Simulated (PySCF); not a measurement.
## NMR shielding calculation of C$_{3}$H$_{5}$F$_{3}$

The run: NMR shielding calculation of C$_{3}$H$_{5}$F$_{3}$ (1,1,1-trifluoropropane), SMILES CCC(F)(F)F. Method and program: GIAO PBE0/pcSseg-1 NMR shielding, non-relativistic, gas phase (PySCF 2.14.0).

The geometry comes from this level: PBE0-D3(BJ)/ma-def2-SVP. Figures and captions count atoms from 1; the log counts them from 0 in places.

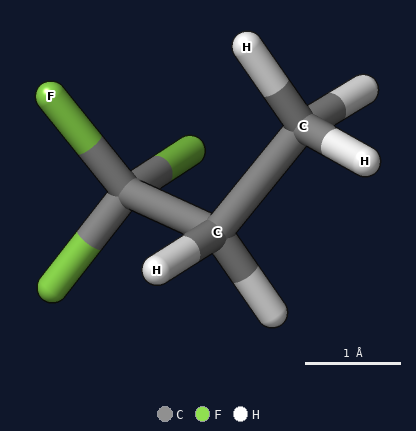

**Figure 1.** The structure (stick view, seen at a tilt). Bond lengths as drawn: C–C 1.51 to 1.52 Å, C–F 1.34 Å and C–H 1.10 Å.

Key numbers

| quantity | value |
| --- | --- |
| outcome | converged |
| total energy | −416.422625 hartree |
| HOMO | −10.29 eV |
| LUMO | 1.42 eV |
| dipole moment | 2.36 D |
| isotropic shielding, C | 51.2 to 176.4 ppm |
| isotropic shielding, F | 252.8 to 264.8 ppm |
| isotropic shielding, H | 29.4 to 30.3 ppm |
| hardware | 1 CPU thread, shared host |
| wall time | 8.4 s |
| peak memory | 0.64 GiB |

Input
```
{"job": {"kind": "nmr", "xc": "PBE0", "basis": "pcSseg-1", "pop": false}, "charge": 0, "multiplicity": 1}
C     -1.291293     0.133123     0.375228
C      0.003568    -0.615602     0.109695
C      1.202930     0.287872    -0.013973
F      1.066373     1.177247    -1.010006
F      2.318657    -0.412497    -0.262112
F      1.420965     0.990236     1.108226
H     -1.240298     0.698344     1.316900
H     -1.517446     0.840756    -0.435050
H     -2.129381    -0.573688     0.450348
H      0.227677    -1.327532     0.918922
H     -0.053186    -1.194562    -0.824833
```

The first line tells a small driver script what to run in PySCF; the rest is the geometry in Å.

Command:
```bash
OMP_NUM_THREADS=1 python <driver script> task.json out
```

Log
```
coarse grid: 9616 points
cycle   1  E = -416.2417082604  dE =  7.535e-01  |g| = 8.623e-01  |ddm| = 2.698e+00
cycle   2  E = -416.1326315217  dE =  1.091e-01  |g| = 1.240e+00  |ddm| = 9.634e-01
cycle   3  E = -416.3673788178  dE = -2.347e-01  |g| = 5.690e-02  |ddm| = 5.706e-01
cycle   4  E = -416.3678501614  dE = -4.713e-04  |g| = 3.340e-02  |ddm| = 5.779e-02
cycle   5  E = -416.3680997799  dE = -2.496e-04  |g| = 3.283e-03  |ddm| = 2.443e-02
cycle   6  E = -416.3681020342  dE = -2.254e-06  |g| = 4.292e-04  |ddm| = 2.748e-03
final grid: 95296 points
cycle   7  E = -416.4226136723  dE = -3.973e-05  |g| = 7.278e-03  |ddm| = 1.866e-02
cycle   8  E = -416.4226070098  dE =  6.663e-06  |g| = 9.687e-03  |ddm| = 1.048e-02
cycle   9  E = -416.4226249883  dE = -1.798e-05  |g| = 6.225e-04  |ddm| = 5.594e-03
cycle  10  E = -416.4226250507  dE = -6.243e-08  |g| = 2.300e-04  |ddm| = 4.815e-04
cycle  11  E = -416.4226250600  dE = -9.234e-09  |g| = 3.549e-05  |ddm| = 1.336e-04
cycle  12  E = -416.4226250602  dE = -2.454e-10  |g| = 8.869e-06  |ddm| = 2.824e-05
```

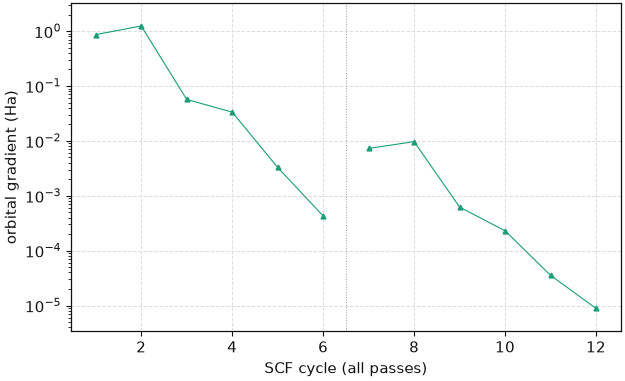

**Figure 2.** Convergence of the self-consistent field: orbital gradient against the SCF cycle. The dotted line marks the change from a coarse to the final integration grid. The first 6 cycles use a coarse grid, the final grid takes over at cycle 7, and the field converges after 12 cycles in all.

```
converged SCF energy = -416.4226250602

GIAO shielding tensors (ppm)
atom      isotropic    diamagn.    paramagn.     s11        s22        s33       span
  0 C      176.415     246.958     -70.543    169.267    173.228    186.751     17.484
  1 C      153.847     250.025     -96.178    139.607    149.053    172.880     33.273
  2 C       51.181     241.525    -190.344     46.783     49.533     57.226     10.444
  3 F      264.838     474.602    -209.764    172.402    275.834    346.278    173.876
  4 F      252.795     472.117    -219.322    163.731    252.397    342.258    178.527
  5 F      264.519     473.863    -209.345    172.136    275.157    346.263    174.127
  6 H       30.079      29.078       1.001     25.428     28.733     36.076     10.649
  7 H       30.075      29.352       0.723     25.407     28.772     36.046     10.639
  8 H       30.281      28.431       1.850     25.785     27.413     37.646     11.861
  9 H       29.445      29.687      -0.242     25.168     28.726     34.442      9.274
 10 H       29.452      30.087      -0.635     25.131     28.761     34.464      9.333
```

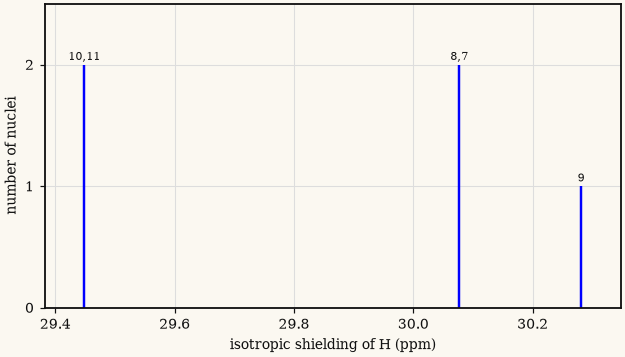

**Figure 3.** Isotropic shieldings of the hydrogen nuclei in this fixed geometry, labelled by atom number; shielding grows to the right, so chemical shift grows to the left. The least shielded is H10 (29.4 ppm), the most shielded H9 (30.3 ppm).

Hardware used: one thread of Arm Neoverse V1. The machine was shared with other jobs.
